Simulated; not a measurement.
Input of the run:

```
crystal:
  lattice:
    - [5.3703875153, 0.0, 0.0]
    - [-2.6851937577, 4.6508920164, 0.0]
    - [0.0, 0.0, 7.4932013717]
  atoms:
    - { symbol: K, position: [0.6666666667, 0.3333333333, 0.3106402101] }
    - { symbol: K, position: [0.6666666667, 0.3333333333, 0.6893597899] }
    - { symbol: Rb, position: [0.0, 0.0, 0.0] }
    - { symbol: Cl, position: [0.0, 0.0, 0.5] }
    - { symbol: Cl, position: [0.3333333333, 0.6666666667, 0.0] }
    - { symbol: Cl, position: [0.3333333333, 0.6666666667, 0.5] }
kpoints:
  mp_grid: { grid: [6, 6, 4] }
  band_path:
    path:
      - [0.0, 0.0, 0.0]
      - [0.5, 0.0, 0.0]
      - [0.3333333333, 0.3333333333, 0.0]
      - [0.0, 0.0, 0.5]
      - [0.5, 0.0, 0.5]
      - [0.3333333333, 0.3333333333, 0.5]
    npoints: 1
hamiltonian:
  xc: r2scan
  dispersion: rvv10
scf:
  occupations: { method: fermi_dirac, width: 0.03 }
  n_extra_bands: 5
output:
  forces: true
  stress: true
  eigenvalues: true
  write_density: true
  write_potential: true
  elf: true
  volumetric_format: npy
```

Command:
```bash
dft run input.yaml --threads 2 --pin off --max-ram 2211MiB --backend cpu --events-out ev --progress --plain --runs-dir out
```

What does the calculation give for the electronic structure?

There is a gap; over the k points computed it is 1.41 eV (indirect; the smallest direct gap is 2.25 eV). The upper group of valence states starts about 4.2 eV under the valence-band top (which lies at −0.7 eV on this axis), with a gap beneath it; it holds about 18 electrons a cell.

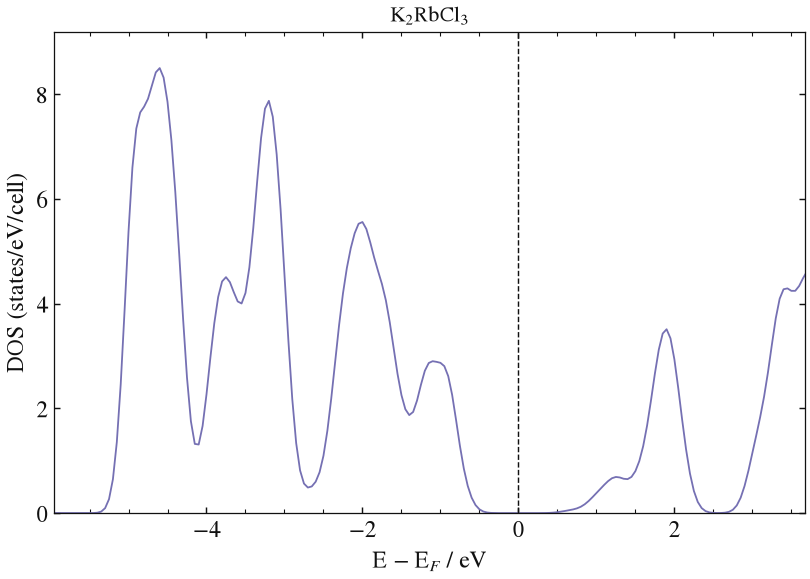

Density of states. Energies are counted from the Fermi level. The curve is built from the levels of the k mesh with Gaussians 0.3 eV wide, which also blur the band edges.

Timing: the r2SCAN+rVV10 single point behind this (6 atoms in its input) needed 39 s of wall time on 2 threads of Arm Neoverse N1, with a peak memory of 0.96 GiB. The host was shared, so the time is rough. The program was a development build.
